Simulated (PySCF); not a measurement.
# Property calculation of OF2

- system: OF2 (oxygen difluoride), SMILES FOF
- method: CCSD/6-31G, RHF (PySCF 2.14.0)

The geometry comes from this level: PBE0-D4/def2-TZVP.

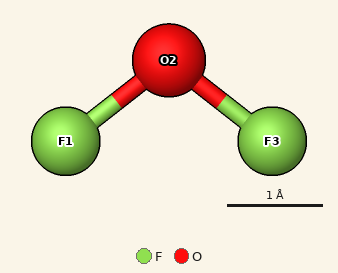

Figure 1. The structure (ball-and-stick view, seen on its broad side; atoms are numbered from 1 in the order of the input).

**Input file (calc.py)**
```python
import numpy
from pyscf import gto, scf, cc, lo

mol = gto.M(
    atom='''
F    0.953290  -0.339960   0.488270
O    0.000520   0.563910   0.062040
F   -0.953810  -0.223960  -0.550310
''',
    basis='6-31g',
    charge=0,
    max_memory=1860,
    spin=0,
    verbose=4,
)

hf = mol.RHF()
hf.conv_tol = 1e-10
hf.kernel()
if not hf.converged:
    hf = hf.newton().run(hf.mo_coeff, hf.mo_occ)

mycc = cc.CCSD(hf)
mycc.kernel()
e_tot = mycc.e_tot
print('E(%s) = %.9f' % ('CCSD', e_tot))
hf.analyze()
quad = hf.quad_moment()
occ = hf.mo_coeff[:, hf.mo_occ > 0]
iaos = lo.vec_lowdin(lo.iao.iao(mol, occ), hf.get_ovlp())
c = iaos.T @ hf.get_ovlp() @ occ
pop_iao, q_iao = scf.hf.mulliken_pop(lo.iao.reference_mol(mol), (c * hf.mo_occ[hf.mo_occ > 0]) @ c.T, numpy.eye(c.shape[0]), verbose=0)
print('IAO charges', numpy.round(q_iao, 4))
dm_corr = mycc.make_rdm1(ao_repr=True)
dip_corr = hf.dip_moment(mol, dm_corr)
```

Machine: 1 thread of Arm Neoverse V2, 24 GiB of memory available, shared host.

Launch command:
```bash
OMP_NUM_THREADS=1 python calc.py
```

**Log**
```
PySCF version 2.14.0

[INPUT] num. atoms = 3
[INPUT] num. electrons = 26
[INPUT] charge = 0
[INPUT] spin (= nelec alpha-beta = 2S) = 0
[INPUT] symmetry False subgroup None
[INPUT] Mole.unit = angstrom
[INPUT] Symbol           X                Y                Z      unit          X                Y                Z       unit  Magmom
[INPUT]  1 F      0.953290000000  -0.339960000000   0.488270000000 AA    1.801457017287  -0.642431293307   0.922696574841 Bohr   0.0
[INPUT]  2 O      0.000520000000   0.563910000000   0.062040000000 AA    0.000982657585   1.065635458903   0.117238608768 Bohr   0.0
[INPUT]  3 F     -0.953810000000  -0.223960000000  -0.550310000000 AA   -1.802439674871  -0.423223062858  -1.039935183609 Bohr   0.0

nuclear repulsion = 74.8993263643991
number of shells = 15
number of NR pGTOs = 66
number of NR cGTOs = 27
basis = 6-31g
ecp = {}

******** <class 'pyscf.scf.hf.RHF'> ********
method = RHF
initial guess = minao
damping factor = 0
level_shift factor = 0
DIIS = <class 'pyscf.scf.diis.CDIIS'>
diis_start_cycle = 1
diis_space = 8
diis_damp = 0
SCF conv_tol = 1e-10
SCF conv_tol_grad = None
SCF max_cycles = 50
direct_scf = True
direct_scf_tol = 1e-13
Set gradient conv threshold to 1e-05
Initial guess from minao.
init E= -273.435225125977
  HOMO = -0.31601073966558  LUMO = -0.0413624875830441  gap/eV = 7.47356
cycle= 1 E= -273.283531871569  delta_E= 0.152  |g|= 0.625  |ddm|=  1.9
  HOMO = -0.632547535435104  LUMO = 0.0261963192258143  gap/eV = 17.92533
cycle= 2 E= -273.329332154644  delta_E= -0.0458  |g|= 0.538  |ddm|= 0.721
  HOMO = -0.603205489029059  LUMO = 0.099566439684037  gap/eV = 19.12340
cycle= 3 E= -273.378171534296  delta_E= -0.0488  |g|= 0.0555  |ddm|= 0.299
  HOMO = -0.58750407497025  LUMO = 0.126757297862504  gap/eV = 19.43604
cycle= 4 E= -273.379528399997  delta_E= -0.00136  |g|= 0.0248  |ddm|= 0.0698
  HOMO = -0.589868768513639  LUMO = 0.124492622752285  gap/eV = 19.43876
cycle= 5 E= -273.379790113858  delta_E= -0.000262  |g|= 0.00727  |ddm|= 0.0334
  HOMO = -0.587961561074458  LUMO = 0.125086718125142  gap/eV = 19.40303
cycle= 6 E= -273.379821612259  delta_E= -3.15e-05  |g|= 0.00172  |ddm|= 0.014
  HOMO = -0.587589686732375  LUMO = 0.12523981659464  gap/eV = 19.39708
cycle= 7 E= -273.379823549945  delta_E= -1.94e-06  |g|= 0.000194  |ddm|= 0.00399
  HOMO = -0.587574510223956  LUMO = 0.125189657496807  gap/eV = 19.39530
cycle= 8 E= -273.379823578947  delta_E= -2.9e-08  |g|= 5.42e-05  |ddm|= 0.000358
  HOMO = -0.587576502206229  LUMO = 0.12518411692165  gap/eV = 19.39520
cycle= 9 E= -273.379823581644  delta_E= -2.7e-09  |g|= 7.56e-06  |ddm|= 0.00013
  HOMO = -0.587577809723157  LUMO = 0.125180623187539  gap/eV = 19.39514
cycle= 10 E= -273.379823581677  delta_E= -3.28e-11  |g|= 1.5e-06  |ddm|= 1.26e-05
  HOMO = -0.587577907746314  LUMO = 0.125180556704696  gap/eV = 19.39515
Extra cycle  E= -273.379823581677  delta_E= -5.12e-13  |g|= 6.58e-07  |ddm|= 1.68e-06
converged SCF energy = -273.379823581677

******** <class 'pyscf.cc.ccsd.CCSD'> ********
CC2 = 0
CCSD nocc = 13, nmo = 27
max_cycle = 50
direct = 0
conv_tol = 1e-07
conv_tol_normt = 1e-05
diis_space = 6
diis_start_cycle = 0
diis_start_energy_diff = 1e+09
Init t2, MP2 energy = -273.771432157022  E_corr(MP2) -0.391608575344307
Init E_corr(CCSD) = -0.391608575344479
cycle = 1  E_corr(CCSD) = -0.376191289727152  dE = 0.0154172856  norm(t1,t2) = 0.0568911
cycle = 2  E_corr(CCSD) = -0.391239818998284  dE = -0.0150485293  norm(t1,t2) = 0.0239931
cycle = 3  E_corr(CCSD) = -0.392037764545033  dE = -0.000797945547  norm(t1,t2) = 0.012322
cycle = 4  E_corr(CCSD) = -0.395133899664292  dE = -0.00309613512  norm(t1,t2) = 0.00615726
cycle = 5  E_corr(CCSD) = -0.39540490052401  dE = -0.00027100086  norm(t1,t2) = 0.00198333
cycle = 6  E_corr(CCSD) = -0.395182134689861  dE = 0.000222765834  norm(t1,t2) = 0.000835857
cycle = 7  E_corr(CCSD) = -0.395135263888718  dE = 4.68708011e-05  norm(t1,t2) = 0.000277592
cycle = 8  E_corr(CCSD) = -0.395160646482472  dE = -2.53825938e-05  norm(t1,t2) = 9.27129e-05
cycle = 9  E_corr(CCSD) = -0.395152972695232  dE = 7.67378724e-06  norm(t1,t2) = 4.12878e-05
cycle = 10  E_corr(CCSD) = -0.395154841133272  dE = -1.86843804e-06  norm(t1,t2) = 1.54449e-05
cycle = 11  E_corr(CCSD) = -0.395154463784938  dE = 3.77348334e-07  norm(t1,t2) = 4.17685e-06
cycle = 12  E_corr(CCSD) = -0.395154271720824  dE = 1.92064114e-07  norm(t1,t2) = 1.87654e-06
cycle = 13  E_corr(CCSD) = -0.395154165375946  dE = 1.06344878e-07  norm(t1,t2) = 1.04008e-06
cycle = 14  E_corr(CCSD) = -0.395154130323295  dE = 3.50526508e-08  norm(t1,t2) = 4.85172e-07
CCSD converged
E(CCSD) = -273.7749777120006  E_corr = -0.3951541303232954
E(CCSD) = -273.774977712
**** SCF Summaries ****
Total Energy =                        -273.379823581677272
Nuclear Repulsion Energy =              74.899326364399101
One-electron Energy =                 -529.546085338217495
Two-electron Energy =                  181.266935392141136
Two-electron Coulomb Energy =          209.404091976641155
DFT Exchange-Correlation Energy =      -28.137156584500019
HOMO-LUMO gap [eV] =                    19.395145715198872
**** MO energy ****
MO #1   energy= -26.4130355482799  occ= 2
MO #2   energy= -26.4129953072404  occ= 2
MO #3   energy= -20.8293462040769  occ= 2
MO #4   energy= -1.79116965544384  occ= 2
MO #5   energy= -1.65667289306816  occ= 2
MO #6   energy= -1.28747116364719  occ= 2
MO #7   energy= -0.837762802366688 occ= 2
MO #8   energy= -0.814567545192595 occ= 2
MO #9   energy= -0.805131527551063 occ= 2
MO #10  energy= -0.733905677023636 occ= 2
MO #11  energy= -0.685513224507328 occ= 2
MO #12  energy= -0.650957490617149 occ= 2
MO #13  energy= -0.587577907746314 occ= 2
MO #14  energy= 0.125180556704696  occ= 0
MO #15  energy= 0.179709429872102  occ= 0
MO #16  energy= 1.06447197639273   occ= 0
MO #17  energy= 1.08428017008185   occ= 0
MO #18  energy= 1.10914178132927   occ= 0
MO #19  energy= 1.29730389221239   occ= 0
MO #20  energy= 1.3787853634683    occ= 0
MO #21  energy= 1.46748305998568   occ= 0
MO #22  energy= 1.49619723132902   occ= 0
MO #23  energy= 1.54522709440057   occ= 0
MO #24  energy= 1.65055203997539   occ= 0
MO #25  energy= 1.65551517112018   occ= 0
MO #26  energy= 2.09910052886716   occ= 0
MO #27  energy= 2.20041408115146   occ= 0
 ** Mulliken pop on meta-lowdin orthogonal AOs  **
 ** Mulliken pop  **
pop of  0 F 1s            2.00000
pop of  0 F 2s            1.92784
pop of  0 F 3s            0.00204
pop of  0 F 2px           1.59380
pop of  0 F 2py           1.65498
pop of  0 F 2pz           1.91508
pop of  0 F 3px           0.00094
pop of  0 F 3py           0.00061
pop of  0 F 3pz           0.00080
pop of  1 O 1s            1.99999
pop of  1 O 2s            1.83080
pop of  1 O 3s            0.00265
pop of  1 O 2px           1.08477
pop of  1 O 2py           1.16336
pop of  1 O 2pz           1.71645
pop of  1 O 3px           0.00543
pop of  1 O 3py           0.00139
pop of  1 O 3pz           0.00301
pop of  2 F 1s            2.00000
pop of  2 F 2s            1.92784
pop of  2 F 3s            0.00204
pop of  2 F 2px           1.59259
pop of  2 F 2py           1.73538
pop of  2 F 2pz           1.83589
pop of  2 F 3px           0.00094
pop of  2 F 3py           0.00060
pop of  2 F 3pz           0.00081
 ** Mulliken atomic charges  **
charge of    0F =     -0.09608
charge of    1O =      0.19216
charge of    2F =     -0.09608
Dipole moment(X, Y, Z, Debye):  0.00033,  0.33300,  0.03665
Traceless quadrupole moment (Debye*A):

IAO charges [-0.093   0.1859 -0.093 ]
cycle = 1  norm(lambda1,lambda2) = 0.0192216
cycle = 2  norm(lambda1,lambda2) = 0.00471743
cycle = 3  norm(lambda1,lambda2) = 0.00245971
cycle = 4  norm(lambda1,lambda2) = 0.0011726
cycle = 5  norm(lambda1,lambda2) = 0.000468981
cycle = 6  norm(lambda1,lambda2) = 0.000202265
cycle = 7  norm(lambda1,lambda2) = 5.71329e-05
cycle = 8  norm(lambda1,lambda2) = 1.56412e-05
cycle = 9  norm(lambda1,lambda2) = 5.00331e-06
```

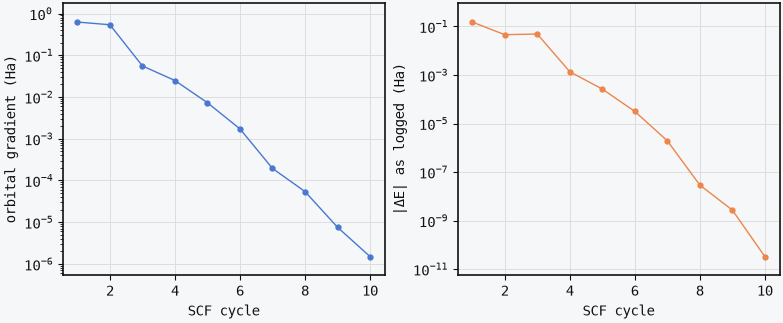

Figure 2. Convergence of the self-consistent field: orbital gradient and size of the energy change against the SCF cycle. The residual falls at every step.

```
Dipole moment(X, Y, Z, Debye):  0.00019,  0.18297,  0.02014
```

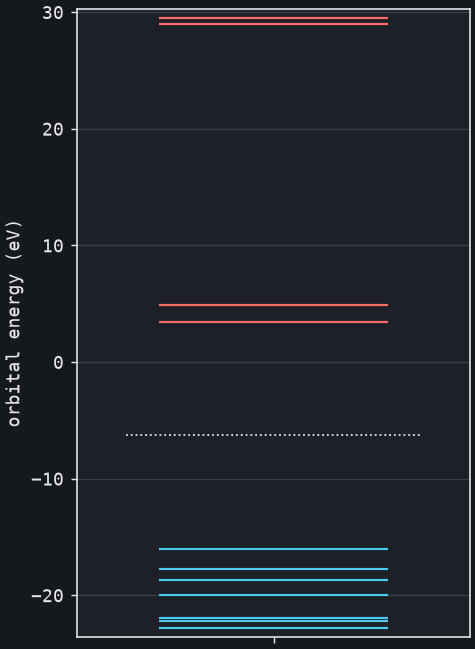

Figure 3. Orbital energies near the frontier (SCF reference); the dotted line parts filled from empty levels, and levels within 0.02 eV of each other stand side by side. Highest filled −15.99 eV, lowest empty 3.41 eV, 19.40 eV apart.

**Results in brief**

| quantity | value |
| --- | --- |
| outcome | converged |
| total energy | −273.774978 hartree |
| SCF energy | −273.379824 hartree |
| correlation energy | −0.395154 hartree |
| basis functions | 27 |
| T1 diagnostic | 0.013 |
| HOMO of the SCF reference | −15.99 eV |
| LUMO of the SCF reference | 3.41 eV |
| wall time | 1.1 s |
| peak memory | 0.12 GiB |
